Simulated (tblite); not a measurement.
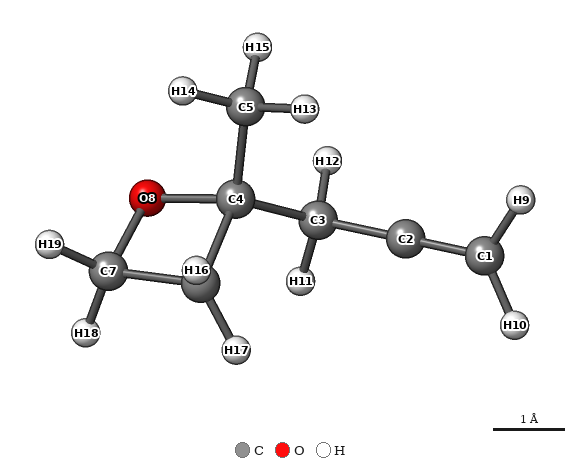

C7H11O (multiplicity 2), before the relaxation. Style: ball-and-stick. Shown from a free direction.

Computed with GFN2-xTB geometry optimisation, gas phase (tblite).

```xyz
19

C     3.0764   -0.0536   -0.2984
C     1.8442    0.2450   -0.6496
C     0.4774    0.5693   -1.0313
C    -0.5413    0.2855    0.0741
C    -0.3925    1.1863    1.3070
C    -0.7670   -1.2146    0.4092
C    -2.1960   -0.9685   -0.0438
O    -1.8935    0.3905   -0.4322
H     3.5944    0.5352    0.4497
H     3.5876   -0.8783   -0.7602
H     0.2070   -0.0025   -1.9353
H     0.4099    1.6281   -1.3149
H     0.5519    1.0089    1.8260
H    -1.1928    1.0198    2.0206
H    -0.4280    2.2515    1.0087
H    -0.6569   -1.4919    1.4758
H    -0.2122   -1.9234   -0.2075
H    -2.5289   -1.5820   -0.8886
H    -2.9494   -0.9960    0.7596
```

> What does the optimiser find from here?

The atom that moves furthest after the best rigid fit is H10 (0.67 Å). Largest moves by element: H 0.67 Å, C 0.41 Å, O 0.07 Å. Some distances before and after: C1–C2 1.316 → 1.294 Å, C5–H15 1.107 → 1.087 Å, C1–H10 1.075 → 1.094 Å, C7–O8 1.445 → 1.427 Å. Among the angles between lasting bonds that change: C1–C2–C3 179.6° → 142.5°, H9–C1–H10 119.1° → 113.8°, C2–C1–H10 120.3° → 124.0°. The energy falls by 24.2 kJ/mol in 86 geometry steps. The run took 0.45 s on 1 thread of Arm Neoverse V2, with other jobs on the host.

The structure at the end:

```xyz
19

C     2.9483   -0.1852   -0.4519
C     1.8485    0.4807   -0.3088
C     0.5165    0.6447   -0.8723
C    -0.5761    0.3452    0.1660
C    -0.4962    1.3073    1.3404
C    -0.7089   -1.1416    0.5423
C    -2.0635   -1.0596   -0.1616
O    -1.8829    0.3267   -0.4457
H     3.7978   -0.0403    0.1995
H     3.1158   -0.9272   -1.2381
H     0.3646   -0.0214   -1.7362
H     0.3827    1.6719   -1.2237
H     0.4633    1.1840    1.8378
H    -1.3003    1.1066    2.0443
H    -0.5898    2.3327    0.9917
H    -0.7577   -1.3336    1.6106
H     0.0233   -1.8006    0.0837
H    -2.1555   -1.6491   -1.0788
H    -2.9395   -1.2319    0.4698
```

After the run, drawn alike:

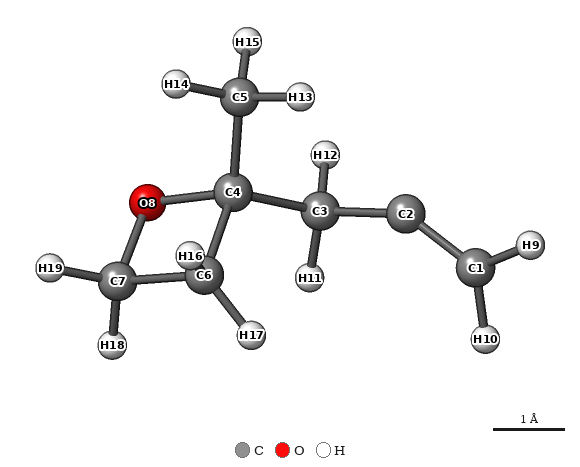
